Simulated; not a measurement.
System: K₃C₄, space group P6/mmm, 7 atoms in the cell.

```xyz
7
Lattice="8.3024 0.0000 0.0000 -4.1512 7.1900 0.0000 0.0000 0.0000 4.5838" Properties=species:S:1:pos:R:3 pbc="T T T"
K     4.1512    0.0000    0.0000
K    -2.0756    3.5950    0.0000
K     2.0756    3.5950    0.0000
C     0.0000    4.7934    2.9238
C     0.0000    4.7934    1.6600
C     4.1512    2.3967    1.6600
C     4.1512    2.3967    2.9238
```

Level of theory: DFT PBE, scalar-relativistic, plane waves, PAW, no spin polarisation, 6×6×8 k mesh, 420 eV cutoff.

What does the calculation give for the electronic structure? The path is Γ–M–K–Γ–A–L–H–A|L–M|H–K.

A metal: 2 bands cross the Fermi level along this path. At Γ the nearest levels lie 0.85 eV below and 2.46 eV above the Fermi level. The density of states at the Fermi level isn't well fixed here: it changes fast, and within 0.3 eV it runs from 0.16 to 4.6 per eV and cell. The tallest peak in the window is at −1.0 eV; by projected weight it is C almost alone.

The structure is an invented one, so it need not be a known or stable phase.

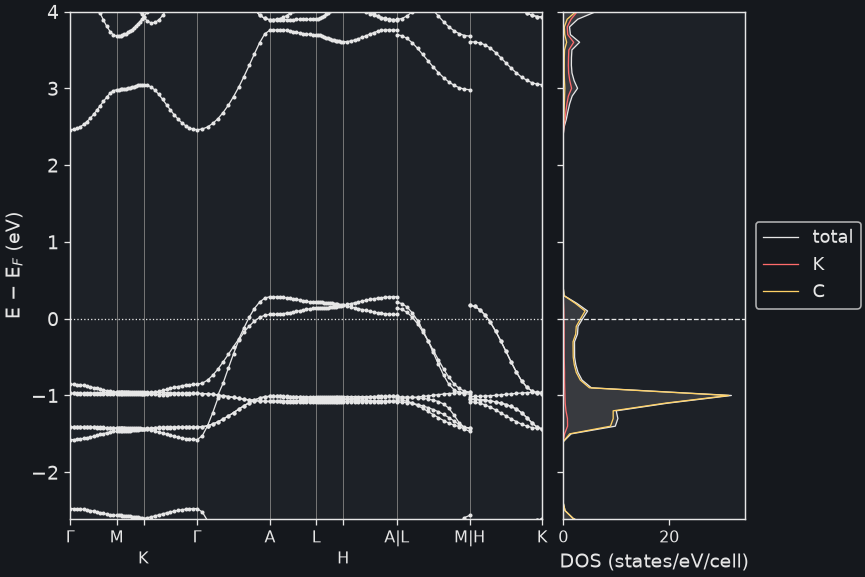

Band structure and density of states. Energies are counted from the Fermi level. The partial curves are projected on Löwdin-orthogonalised atomic shells.

Timing: the PBE single point behind this (7 atoms in its input) took 2.5 min of wall time on one thread of Intel Xeon Platinum 8488C (Sapphire Rapids), with a peak memory of 1 GiB. Command: `dft run input.yaml --threads 1 --pin off --max-ram 2560MiB --backend cpu --events-out ev --progress --plain --runs-dir out`. The host was shared with other jobs. The program was a development build.
